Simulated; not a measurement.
# NaF: structure types compared

Aim: relax 2 candidate structures of NaF by the same steps and rank them by energy.

Computed with an electronic-structure code (DFT PBE, scalar-relativistic, plane waves, PAW, unless a step's input says otherwise).

3 further runs of the same task are left out: 3 set aside as unsound or not needed.

**1. The system as given**

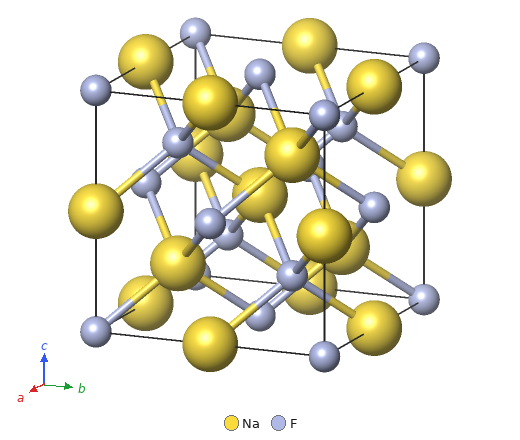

The starting structure, seen slightly off an axis (sodium yellow, fluorine light blue). Atoms on the faces are drawn again on the opposite ones. The cell drawn here is the conventional one.

Structure file:

```cif
data_structure
_symmetry_space_group_name_H-M 'Fd-3m:1'
_symmetry_Int_Tables_number 227
_cell_length_a 5.8319
_cell_length_b 5.8319
_cell_length_c 5.8319
_cell_angle_alpha 90.000
_cell_angle_beta 90.000
_cell_angle_gamma 90.000
_cell_volume 198.35
loop_
_atom_site_label
_atom_site_type_symbol
_atom_site_symmetry_multiplicity
_atom_site_Wyckoff_symbol
_atom_site_fract_x
_atom_site_fract_y
_atom_site_fract_z
_atom_site_occupancy
Na1 Na 8 a 0.50000 0.00000 0.50000 1
F1 F 8 b 0.00000 0.00000 0.50000 1
```

This is candidate A: NaTl (B32) type (Fd-3m, No. 227).

**2. A first look at the start (candidate A)**

File input.yaml:

```yaml
crystal:
  lattice:
    - [0.0, 2.9159336794, 2.9159336794]
    - [2.9159336794, 0.0, 2.9159336794]
    - [2.9159336794, 2.9159336794, 0.0]
  atoms:
    - { symbol: Na, position: [0.5, 0.5, 0.5] }
    - { symbol: Na, position: [0.75, 0.75, 0.75] }
    - { symbol: F, position: [0.0, 0.0, 0.0] }
    - { symbol: F, position: [0.25, 0.25, 0.25] }
basis:
  ecutwfc: 420
kpoints:
  mp_grid: { grid: [6, 6, 6] }
hamiltonian:
  xc: pbe
scf:
  occupations: { method: gaussian, width: 0.1 }
  lower_state_search: "off"
output:
  forces: true
  stress: true
  eigenvalues: true
```

The run is started by

```bash
$ dft run input.yaml --threads 1 --pin off --max-ram 2560MiB --backend cpu --events-out ev --progress --plain --runs-dir out
```

The program printed, cut to the lines that bear on the results:

```text
[...]
SCF converged after 6 iterations
Free energy (F): -4591.856505 eV
[...]
E sigma→0 (E₀):  -4591.856505 eV
Fermi energy:    4.773899 eV
[...]
--- Forces (eV/Å), atoms counted from 1 ---
  atom   1  Na     0.00000000     0.00000000     0.00000000
  atom   2  Na    -0.00000000     0.00000000    -0.00000000
  atom   3  F      0.00000000     0.00000000    -0.00000000
  atom   4  F      0.00000000     0.00000000     0.00000000
[...]
--- Stress (GPa, compression-positive) ---
        0.565127       0.000000       0.000000
       -0.000000       0.565127       0.000000
       -0.000000      -0.000000       0.565127
  P = ⅓ Tr σ = 0.5651 GPa (5.651 kbar)
--- Band table (eV; the first three rows and the last of 16) ---
  k-point 0: bands = ["-47.7907", "-47.6495", "-19.7615", "-19.7615", "-19.7615", "-19.5017", "-19.5017", "-19.5017", "-17.0724", "-16.0037", "1.3887", "1.3887", "1.3887", "2.3364", "2.3364", "2.3364", "6.5320", "15.9028", "15.9028", "15.9028"]
[...]
```

It took 0.81 s on 1 thread of Arm Neoverse V2, shared host; peak memory 0.27 GiB.

From the probe: pressure 0.6 GPa, largest force 0.00 eV/Å, gap on this mesh 3.52 eV. The gap decides the next run's mesh: 8×8×8 points and a smearing of 0.02 eV.

**3. Relaxing cell and atoms (candidate A)**

Changes to input.yaml since step 2:

```diff
@@ -13,3 +13,3 @@
 kpoints:
-  mp_grid: { grid: [6, 6, 6] }
+  mp_grid: { grid: [8, 8, 8] }
 hamiltonian:
@@ -17,4 +17,3 @@
 scf:
-  occupations: { method: gaussian, width: 0.1 }
-  lower_state_search: "off"
+  occupations: { method: gaussian, width: 0.02 }
 output:
@@ -23 +22,6 @@
   eigenvalues: true
+relax:
+  adjacent_minimum: "off"
+  f_tol: 0.01
+  max_steps: 80
+  cell: { stress_tol: 0.05 }
```

The run is started by

```bash
$ dft run input.yaml --threads 1 --pin off --max-ram 2560MiB --backend cpu --events-out ev --progress --plain --runs-dir out
```

The program printed:

```text
Warning: RAYON_NUM_THREADS=1 ignored (pool sized by the plan → 1); use --threads N
Engine: dft, aarch64-unknown-linux-gnu
Pseudopotentials: kind: paw
Pseudopotential: Na, paw, valence charge 9, recommended cutoff 420 eV (normal), Na.paw
Pseudopotential: F, paw, valence charge 7, recommended cutoff 420 eV (normal), F.paw
Functional definition: PBE
  parameter kappa = 0.804
  parameter beta = 0.06672455060314922
  exchange = pbe_x(kappa = kappa, mu = beta*pi^2/3)
  correlation = pbe_c(beta = beta)
Crystal: 4 atoms, lattice volume = 49.586 Å³
Basis set: ecut = 420 eV, 941 PW (Γ), exchange–correlation on 60×60×60 points (8 copies of the dense FFT grid, shifted against one another)
Bands: 20, of which v1, the nominal top of the filled ones, is band 16 counted from 1 (15 counted from 0)
Symmetry: 48 space group operations
Space group: Fd-3m (ITA 227), of the structure as read, at distance tolerance 3.7e-5 Å
k-points: 29 of 512
Non-local potential: Na, projectors of the file, l = 0: 3, l = 1: 2, l = 2: 1
Non-local potential: F, projectors of the file, l = 0: 2, l = 1: 2, l = 2: 1
PAW form: soft (Blöchl's): semilocal exchange-correlation on the pseudo side does not see the compensation charge
PAW one-centre angular grid: Na, 110 points (default); XC on 64 Gauss nodes
PAW one-centre angular grid: F, 110 points (default); XC on 64 Gauss nodes
Initial density: superposition of atomic densities (neutral atoms: chi_scale 0, normalization atom), corrected by the library's trained network
Initial wavefunctions: pseudopotential atomic-orbital guess
Functional: x = pbe(κ = 0.804, μ = 0.2195149727645171), c = pbe(β = 0.06672455060314922)
SCF iter   1: F=—  HF=-4591.856688 eV  |F-HF|=—  |Δ(HF+E_count)|=         —  Δρ=1.13e-3  dr2=4.46e-4  ethr=1.77e-3  ⟨swp⟩=6.0  Hψ=2528  notcnv=0
preconditioner: auto → none  [insulator: Δε(μ)=3.517 eV  Ē_g=22.595 eV  σ=0.020 eV  W_gap=1.00  n_scr=14 (ndim 8)  ℏωp=27.9 eV  f_vac=0.024  D(μ)=0.00/eV (n_scr^D=0)  ε∞_Penn≈2.5]
SCF iter   2: F=—  HF=-4591.856188 eV  |F-HF|=—  |Δ(HF+E_count)|=   5.00e-4  Δρ=6.51e-4  dr2=1.12e-4  ethr=1.39e-6  ⟨swp⟩=2.0  Hψ=1392  notcnv=0
SCF iter   3: F=—  HF=-4591.856499 eV  |F-HF|=—  |Δ(HF+E_count)|=   3.11e-4  Δρ=4.38e-4  dr2=5.94e-5  ethr=3.50e-7  ⟨swp⟩=2.0  Hψ=928  notcnv=0
SCF iter   4: F=—  HF=-4591.856538 eV  |F-HF|=—  |Δ(HF+E_count)|=   3.88e-5  Δρ=6.99e-5  dr2=1.27e-6  ethr=1.86e-7  ⟨swp⟩=2.0  Hψ=794  notcnv=0
SCF iter   5: F=—  HF=-4591.856539 eV  |F-HF|=—  |Δ(HF+E_count)|=   5.99e-7  Δρ=2.96e-5  dr2=2.64e-7  ethr=3.96e-9  ⟨swp⟩=2.9  Hψ=1185  notcnv=0
SCF iter   6: F=-4591.856539 eV  HF=-4591.856539 eV  |F-HF|=1.03e-8  |Δ(HF+E_count)|=   1.05e-7  Δρ=2.05e-6  dr2=8.05e-10  ethr=3.13e-10  ⟨swp⟩=5.0  Hψ=2499  notcnv=0
SCF 1 converged in 6 iterations: F = -4591.856539 eV  dr2 = 8.05e-10
relax step   1: F+E_penalty+E_count = -4591.85653875 eV  Δ(F+E_penalty+E_count) = +0.000e0 eV  max|allowed force component| = 6.216e-18 eV/Å  Δτ_max = 0.0000 Å  P = +0.566 GPa  Ω = 49.586 Å³  (6 SCF iters, dr2 threshold 1.00e-7 eV, accepted)
Crystal: 4 atoms, lattice volume = 49.838 Å³
Initial density: handed on by an earlier stage of this run
Initial wavefunctions: those handed on with the density
iter 1 solved again at ethr=4.95e-7 eV; its pass at ethr=3.10e-3 eV (dr2=1.58e-4 eV) is discarded
SCF iter   1: F=—  HF=-4591.856540 eV  |F-HF|=—  |Δ(HF+E_count)|=         —  Δρ=5.17e-4  dr2=1.69e-4  ethr=4.95e-7  ⟨swp⟩=2.8  Hψ=2982  notcnv=0
preconditioner: auto → none  [insulator: Δε(μ)=3.515 eV  Ē_g=22.579 eV  σ=0.020 eV  W_gap=1.00  n_scr=14 (ndim 8)  ℏωp=27.8 eV  f_vac=0.039  D(μ)=0.00/eV (n_scr^D=0)  ε∞_Penn≈2.5]
SCF iter   2: F=—  HF=-4591.856487 eV  |F-HF|=—  |Δ(HF+E_count)|=   5.29e-5  Δρ=4.54e-4  dr2=4.63e-5  ethr=4.95e-7  ⟨swp⟩=2.0  Hψ=894  notcnv=0
SCF iter   3: F=—  HF=-4591.856475 eV  |F-HF|=—  |Δ(HF+E_count)|=   1.22e-5  Δρ=1.06e-4  dr2=4.23e-6  ethr=1.45e-7  ⟨swp⟩=2.0  Hψ=812  notcnv=0
SCF iter   4: F=-4591.856473 eV  HF=-4591.856473 eV  |F-HF|=3.51e-8  |Δ(HF+E_count)|=   1.56e-6  Δρ=3.16e-5  dr2=2.41e-7  ethr=1.25e-9  ⟨swp⟩=3.1  Hψ=1957  notcnv=0
SCF 2 converged in 4 iterations: F = -4591.856473 eV  dr2 = 2.41e-7
relax step   2: F+E_penalty+E_count = -4591.85647342 eV  Δ(F+E_penalty+E_count) = +6.533e-5 eV  max|allowed force component| = 7.141e-17 eV/Å  Δτ_max = 0.0000 Å  P = +0.316 GPa  Ω = 49.838 Å³  energy of the carried Pulay correction = -7.550e-4 eV  (4 SCF iters, dr2 threshold 4.00e-7 eV, accepted)
Crystal: 4 atoms, lattice volume = 50.159 Å³
iter 1 solved again at ethr=8.34e-7 eV; its pass at ethr=3.10e-3 eV (dr2=2.67e-4 eV) is discarded
SCF iter   1: F=—  HF=-4591.855944 eV  |F-HF|=—  |Δ(HF+E_count)|=         —  Δρ=6.65e-4  dr2=2.82e-4  ethr=8.34e-7  ⟨swp⟩=2.7  Hψ=3028  notcnv=0
preconditioner: auto → none  [insulator: Δε(μ)=3.492 eV  Ē_g=22.532 eV  σ=0.020 eV  W_gap=1.00  n_scr=14 (ndim 8)  ℏωp=27.7 eV  f_vac=0.042  D(μ)=0.00/eV (n_scr^D=0)  ε∞_Penn≈2.5]
SCF iter   2: F=—  HF=-4591.855849 eV  |F-HF|=—  |Δ(HF+E_count)|=   9.44e-5  Δρ=5.86e-4  dr2=7.74e-5  ethr=8.34e-7  ⟨swp⟩=2.0  Hψ=931  notcnv=0
SCF iter   3: F=—  HF=-4591.855832 eV  |F-HF|=—  |Δ(HF+E_count)|=   1.73e-5  Δρ=1.41e-4  dr2=7.45e-6  ethr=2.42e-7  ⟨swp⟩=2.0  Hψ=812  notcnv=0
SCF iter   4: F=—  HF=-4591.855829 eV  |F-HF|=—  |Δ(HF+E_count)|=   2.48e-6  Δρ=4.26e-5  dr2=4.55e-7  ethr=2.33e-8  ⟨swp⟩=1.6  Hψ=616  notcnv=0
SCF iter   5: F=-4591.855829 eV  HF=-4591.855829 eV  |F-HF|=1.48e-8  |Δ(HF+E_count)|=   2.12e-8  Δρ=7.29e-6  dr2=1.44e-8  ethr=7.79e-10  ⟨swp⟩=5.0  Hψ=2254  notcnv=0
SCF 3 converged in 5 iterations: F = -4591.855829 eV  dr2 = 1.44e-8
relax step   3: F+E_penalty+E_count = -4591.85582935 eV  Δ(F+E_penalty+E_count) = +6.441e-4 eV  max|allowed force component| = 3.874e-17 eV/Å  Δτ_max = 0.0000 Å  P = +0.002 GPa  Ω = 50.159 Å³  energy of the carried Pulay correction = -1.715e-3 eV  (5 SCF iters, dr2 threshold 2.49e-7 eV, accepted)
Initial wavefunctions: pseudopotential atomic-orbital guess (no wavefunctions were taken with the density)
iter 1 solved again at ethr=3.96e-8 eV; its pass at ethr=3.10e-3 eV (dr2=1.27e-5 eV) is discarded
SCF iter   1: F=—  HF=-4591.857775 eV  |F-HF|=—  |Δ(HF+E_count)|=         —  Δρ=1.21e-4  dr2=1.10e-6  ethr=3.96e-8  ⟨swp⟩=3.6  Hψ=4310  notcnv=0
preconditioner: auto → none  [insulator: Δε(μ)=3.470 eV  Ē_g=22.531 eV  σ=0.020 eV  W_gap=1.00  n_scr=14 (ndim 8)  ℏωp=27.7 eV  f_vac=0.041  D(μ)=0.00/eV (n_scr^D=0)  ε∞_Penn≈2.5]
SCF iter   2: F=—  HF=-4591.857779 eV  |F-HF|=—  |Δ(HF+E_count)|=   3.98e-6  Δρ=5.19e-5  dr2=4.95e-7  ethr=3.44e-9  ⟨swp⟩=2.0  Hψ=812  notcnv=0
SCF iter   3: F=—  HF=-4591.857779 eV  |F-HF|=—  |Δ(HF+E_count)|=   1.70e-7  Δρ=3.07e-5  dr2=1.06e-7  ethr=1.55e-9  ⟨swp⟩=2.0  Hψ=787  notcnv=0
SCF iter   4: F=—  HF=-4591.857779 eV  |F-HF|=—  |Δ(HF+E_count)|=   3.83e-8  Δρ=2.10e-6  dr2=5.98e-10  ethr=3.32e-10  ⟨swp⟩=2.0  Hψ=812  notcnv=0
SCF iter   5: F=-4591.857779 eV  HF=-4591.857779 eV  |F-HF|=4.55e-12  |Δ(HF+E_count)|=   1.10e-9  Δρ=1.36e-7  dr2=2.93e-12  ethr=1.00e-12  ⟨swp⟩=2.8  Hψ=2032  notcnv=0
SCF 4 converged in 5 iterations: F = -4591.857779 eV  dr2 = 2.93e-12
relax step   4: F+E_penalty+E_count = -4591.85777883 eV  Δ(F+E_penalty+E_count) = -1.949e-3 eV  max|allowed force component| = 3.701e-17 eV/Å  Δτ_max = 0.0000 Å  P = +0.080 GPa  Ω = 50.159 Å³  stress off target by 8.00e-2 GPa  SCF on the basis re-selected at this cell (its energy is not comparable with the rows above)  (5 SCF iters)
basis re-selected at this cell: Δ(F+E_penalty+E_count) = -1.949e-3 eV, ΔP = +0.079 GPa vs the last step (what re-selecting the basis moved, of the pressure what is left beyond the Pulay correction that the steps carried, after the strain that the cell walked since its last selection, with what the two solves' SCF thresholds leave and, on support functions, any second-order correction that the steps lacked; it is no measure of the basis error at this ecutwfc). This SCF's stress stands 8.00e-2 GPa from its target on what of the cell is left free (relax.cell.stress_tol is 5.00e-2 GPa) and its largest allowed force component is 3.70e-17 eV/Å (relax.f_tol is 1.00e-2 eV/Å): not within both, so this SCF does not close the relaxation
Crystal: 4 atoms, lattice volume = 50.241 Å³
iter 1 solved again at ethr=5.35e-8 eV; its pass at ethr=3.10e-3 eV (dr2=1.71e-5 eV) is discarded
SCF iter   1: F=—  HF=-4591.857557 eV  |F-HF|=—  |Δ(HF+E_count)|=         —  Δρ=1.69e-4  dr2=1.83e-5  ethr=5.35e-8  ⟨swp⟩=2.8  Hψ=2976  notcnv=0
preconditioner: auto → none  [insulator: Δε(μ)=3.468 eV  Ē_g=22.519 eV  σ=0.020 eV  W_gap=1.00  n_scr=14 (ndim 8)  ℏωp=27.7 eV  f_vac=0.042  D(μ)=0.00/eV (n_scr^D=0)  ε∞_Penn≈2.5]
SCF iter   2: F=—  HF=-4591.857558 eV  |F-HF|=—  |Δ(HF+E_count)|=   1.30e-6  Δρ=1.50e-4  dr2=5.15e-6  ethr=5.35e-8  ⟨swp⟩=2.0  Hψ=893  notcnv=0
SCF iter   3: F=—  HF=-4591.857556 eV  |F-HF|=—  |Δ(HF+E_count)|=   2.05e-6  Δρ=3.46e-5  dr2=4.52e-7  ethr=1.61e-8  ⟨swp⟩=2.0  Hψ=812  notcnv=0
SCF iter   4: F=—  HF=-4591.857556 eV  |F-HF|=—  |Δ(HF+E_count)|=   1.65e-7  Δρ=1.01e-5  dr2=2.48e-8  ethr=1.41e-9  ⟨swp⟩=1.5  Hψ=606  notcnv=0
SCF iter   5: F=-4591.857556 eV  HF=-4591.857556 eV  |F-HF|=7.66e-10  |Δ(HF+E_count)|=  7.01e-10  Δρ=1.67e-6  dr2=7.75e-10  ethr=5.00e-11  ⟨swp⟩=4.0  Hψ=1786  notcnv=0
SCF 5 converged in 5 iterations: F = -4591.857556 eV  dr2 = 7.75e-10
relax step   5: F+E_penalty+E_count = -4591.85755616 eV  Δ(F+E_penalty+E_count) = +2.227e-4 eV  max|allowed force component| = 4.886e-17 eV/Å  Δτ_max = 0.0000 Å  P = +0.008 GPa  Ω = 50.241 Å³  energy of the carried Pulay correction = -2.452e-4 eV  (5 SCF iters, dr2 threshold 1.60e-8 eV, accepted)
iter 1 solved again at ethr=3.27e-8 eV; its pass at ethr=3.10e-3 eV (dr2=1.05e-5 eV) is discarded
SCF iter   1: F=—  HF=-4591.857773 eV  |F-HF|=—  |Δ(HF+E_count)|=         —  Δρ=1.42e-5  dr2=1.58e-8  ethr=3.27e-8  ⟨swp⟩=3.4  Hψ=4298  notcnv=0
preconditioner: auto → none  [insulator: Δε(μ)=3.463 eV  Ē_g=22.519 eV  σ=0.020 eV  W_gap=1.00  n_scr=14 (ndim 8)  ℏωp=27.7 eV  f_vac=0.042  D(μ)=0.00/eV (n_scr^D=0)  ε∞_Penn≈2.5]
SCF iter   2: F=—  HF=-4591.857777 eV  |F-HF|=—  |Δ(HF+E_count)|=   4.59e-6  Δρ=6.10e-6  dr2=7.84e-9  ethr=4.93e-11  ⟨swp⟩=2.0  Hψ=1044  notcnv=0
SCF iter   3: F=—  HF=-4591.857777 eV  |F-HF|=—  |Δ(HF+E_count)|=   2.50e-9  Δρ=3.69e-6  dr2=1.52e-9  ethr=2.45e-11  ⟨swp⟩=2.0  Hψ=791  notcnv=0
SCF iter   4: F=-4591.857777 eV  HF=-4591.857777 eV  |F-HF|=2.27e-11  |Δ(HF+E_count)|=  6.89e-10  Δρ=2.42e-7  dr2=6.81e-12  ethr=1.00e-12  ⟨swp⟩=3.0  Hψ=2126  notcnv=0
SCF 6 converged in 4 iterations: F = -4591.857777 eV  dr2 = 6.81e-12
relax step   6: F+E_penalty+E_count = -4591.85777731 eV  Δ(F+E_penalty+E_count) = -2.211e-4 eV  max|allowed force component| = 4.597e-17 eV/Å  Δτ_max = 0.0000 Å  P = +0.012 GPa  Ω = 50.241 Å³  stress off target by 1.23e-2 GPa  SCF on the basis re-selected at this cell (its energy is not comparable with the rows above)  (4 SCF iters)
basis re-selected at this cell: Δ(F+E_penalty+E_count) = -2.211e-4 eV, ΔP = +0.005 GPa vs the last step (what re-selecting the basis moved, of the pressure what is left beyond the Pulay correction that the steps carried, after the strain that the cell walked since its last selection, with what the two solves' SCF thresholds leave and, on support functions, any second-order correction that the steps lacked; it is no measure of the basis error at this ecutwfc). This SCF's stress stands 1.23e-2 GPa from its target on what of the cell is left free (relax.cell.stress_tol is 5.00e-2 GPa) and its largest allowed force component is 4.60e-17 eV/Å (relax.f_tol is 1.00e-2 eV/Å): within both
SCF converged after 4 iterations
Free energy (F): -4591.857777 eV
Harris-Foulkes:  -4591.857777 eV  (|F-HF|=2.27e-11)
Internal energy: -4591.857777 eV  (E = F + TS)
E sigma→0 (E₀):  -4591.857777 eV
Fermi energy:    4.629483 eV
--- Per-component energies (eV) ---
  E_band       = -474.974148
  E_kinetic    = 655.769903
  E_local      = -3311.842955  (includes V_loc(G=0)·N_el)
  E_nonlocal   = 376.654441
  E_hartree    = 1161.498432
  E_xc         = -239.697063
  E_vxc        = -307.474619  (∫ρ·V_xc dr)
  E_paw        = -926.747731  (= ΣΔE_a)
  E_vpaw       = -211.081832  (= ΣTr[D̂ρ^β])
  E_aug_tail   = 0.004031  (compensation charges beyond the density's cutoff)
  E_ewald      = -2307.496836
  E_smearing   = -0.000000  (= −TS)
  E_closure    = -0.000000  (closes the sum)
  Σ components = -4591.857777   (vs F -4591.857777, Δ=0.00e0)
--- Forces (eV/Å), atoms counted from 1 ---
  atom   1  Na     0.00000000     0.00000000     0.00000000
  atom   2  Na    -0.00000000    -0.00000000    -0.00000000
  atom   3  F     -0.00000000    -0.00000000    -0.00000000
  atom   4  F      0.00000000     0.00000000     0.00000000
  max |Σ_I F_I| component: 5.78e-18 eV/Å
--- Stress (GPa, compression-positive) ---
        0.012279      -0.000000      -0.000000
       -0.000000       0.012279       0.000000
       -0.000000       0.000000       0.012279
  P = ⅓ Tr σ = 0.0123 GPa (0.123 kbar)
--- Band table (eV; the first three rows and the last of 29) ---
  k-point 0: bands = ["-47.9155", "-47.7805", "-19.8852", "-19.8852", "-19.8852", "-19.6333", "-19.6333", "-19.6333", "-17.1451", "-16.1091", "1.3067", "1.3067", "1.3067", "2.2369", "2.2369", "2.2369", "6.3608", "15.6884", "15.6884", "15.6884"]
  k-point 1: bands = ["-47.9117", "-47.7843", "-19.8910", "-19.8910", "-19.8888", "-19.6396", "-19.6278", "-19.6278", "-17.1058", "-16.1381", "1.1816", "1.2430", "1.2430", "2.2178", "2.2988", "2.2988", "6.7574", "14.9024", "15.2511", "15.2511"]
  k-point 2: bands = ["-47.9013", "-47.7945", "-19.9048", "-19.9043", "-19.9043", "-19.6457", "-19.6155", "-19.6155", "-17.0046", "-16.2160", "0.8449", "1.1143", "1.1143", "2.3032", "2.4230", "2.4230", "7.7187", "13.4278", "14.7394", "14.7394"]
  k-point 28: bands = ["-47.8477", "-47.8477", "-19.9763", "-19.9763", "-19.7667", "-19.7667", "-19.5726", "-19.5726", "-16.5941", "-16.5941", "0.4761", "0.4761", "1.6491", "1.6491", "2.8379", "2.8379", "10.9830", "10.9830", "13.2882", "13.2882"]
--- Relaxed structure (4 steps of the walk, 4 accepted, 2 SCFs on fresh bases) ---
  F+E_penalty+E_count = -4591.85777731 eV   max|allowed force component| = 4.597e-17 eV/Å   (the final SCF, on the basis selected at the relaxed cell)
  cell:  # Å, volume = 50.2413 Å³
    - [-6.846906169203452e-35, 2.9287141225540654, 2.9287141225540654]
    - [2.9287141225540654, 1.4808424970602808e-34, 2.9287141225540654]
    - [2.9287141225540654, 2.9287141225540654, 6.050754289063514e-35]
  atoms:
    - { symbol: Na, position: [0.5, 0.5, 0.5] }
    - { symbol: Na, position: [0.7499999999999999, 0.7499999999999999, 0.7499999999999999] }
    - { symbol: F, position: [4.114270052390464e-34, -2.750300089369712e-34, -6.226445480624362e-35] }
    - { symbol: F, position: [0.25, 0.25, 0.25] }
```

Wall time 7.4 s (1 thread of Arm Neoverse V2, shared host); peak memory 0.3 GiB.

Step by step:

```csv
step,energy from step 1 (eV/cell),largest force component (eV/Å),pressure (GPa),volume (Å³)
1,0.0000,0.0000,0.57,49.59
2,0.0001,0.0000,0.32,49.84
3,0.0007,0.0000,0.00,50.16
4,-0.0012,0.0000,0.08,50.16
5,-0.0010,0.0000,0.01,50.24
6,-0.0012,0.0000,0.01,50.24
```

Step 1 is the start. Steps 4, 6 each repeat the geometry before them on a plane-wave basis chosen anew, so the energy can jump there without any move.

Lengths and angles in the start's conventional setting:

|  | before | after | change |
| --- | --- | --- | --- |
| a (Å) | 5.832 | 5.857 | +0.4 % |
| b (Å) | 5.832 | 5.857 | +0.4 % |
| c (Å) | 5.832 | 5.857 | +0.4 % |
| volume (Å³/atom) | 12.40 | 12.56 | +1.3 % |
| shortest distance (Å) | 2.525 | 2.536 | +0.4 % |
| space group (0.01 Å) | Fd-3m | Fd-3m | same |

Forces and stress were held to the start's 48 operations: a distortion of lower symmetry was not tested.

**4. Candidate B: tenorite type (C2/c, No. 15)**

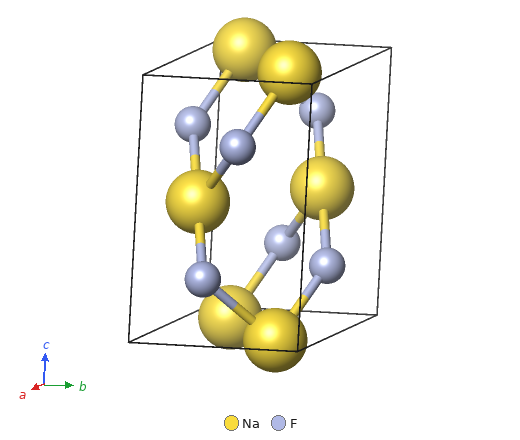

The start of candidate B, seen slightly off an axis (sodium yellow, fluorine light blue); 1×1×1 cells, with atoms on the faces drawn twice.

```cif
data_structure
_symmetry_space_group_name_H-M 'C2/c'
_symmetry_Int_Tables_number 15
_cell_length_a 4.9467
_cell_length_b 3.6148
_cell_length_c 5.4168
_cell_angle_alpha 90.000
_cell_angle_beta 99.540
_cell_angle_gamma 90.000
_cell_volume 95.52
loop_
_atom_site_label
_atom_site_type_symbol
_atom_site_symmetry_multiplicity
_atom_site_Wyckoff_symbol
_atom_site_fract_x
_atom_site_fract_y
_atom_site_fract_z
_atom_site_occupancy
Na1 Na 4 c 0.25000 0.25000 0.00000 1
F1 F 4 e 0.50000 0.91840 0.25000 1
```

**5. Quick check of gap, pressure and forces (candidate B)**

File input.yaml:

```yaml
crystal:
  lattice:
    - [2.4733703428, -1.8074081037, 0.0]
    - [2.4733703428, 1.8074081037, 0.0]
    - [-0.8977684277, 0.0, 5.3419243998]
  atoms:
    - { symbol: Na, position: [0.0, 0.5, 0.0] }
    - { symbol: Na, position: [0.5, 0.0, 0.5] }
    - { symbol: F, position: [0.5816, 0.4184, 0.25] }
    - { symbol: F, position: [0.4184, 0.5816, 0.75] }
basis:
  ecutwfc: 420
kpoints:
  mp_grid: { grid: [6, 6, 4] }
hamiltonian:
  xc: pbe
scf:
  occupations: { method: gaussian, width: 0.1 }
  lower_state_search: "off"
output:
  forces: true
  stress: true
  eigenvalues: true
```

The run is started by

```bash
$ dft run input.yaml --threads 1 --pin off --max-ram 2560MiB --backend cpu --events-out ev --progress --plain --runs-dir out
```

The program printed, cut to the lines that bear on the results:

```text
Warning: RAYON_NUM_THREADS=1 ignored (pool sized by the plan → 1); use --threads N
[...]
Pseudopotentials: kind: paw
Pseudopotential: Na, paw, valence charge 9, recommended cutoff 420 eV (normal), Na.paw
Pseudopotential: F, paw, valence charge 7, recommended cutoff 420 eV (normal), F.paw
Functional definition: PBE
[...]
Crystal: 4 atoms, lattice volume = 47.761 Å³
[...]
--- Stress (GPa, compression-positive) ---
       19.231570       0.000000      -3.043796
        0.000000       7.869811       0.000000
       -3.043796       0.000000      21.176655
  P = ⅓ Tr σ = 16.0927 GPa (160.927 kbar)
--- Band table (eV; the first three rows and the last of 47) ---
  k-point 0: bands = ["-45.3965", "-45.3799", "-18.7454", "-17.9146", "-17.3639", "-17.3578", "-17.2495", "-17.2170", "-17.2020", "-16.1016", "-0.4730", "1.2001", "1.2576", "1.2965", "1.4283", "1.6799", "7.5447", "12.5431", "13.0184", "19.6821"]
[...]
```

It took 1.6 s on 1 thread of Arm Neoverse V2, shared host; peak memory 0.31 GiB.

From the probe: pressure 16.1 GPa, largest force 0.76 eV/Å, gap on this mesh 5.86 eV. Stress or forces are large, so a loose relaxation on a coarse mesh comes first.

[end of part 1 of 3]
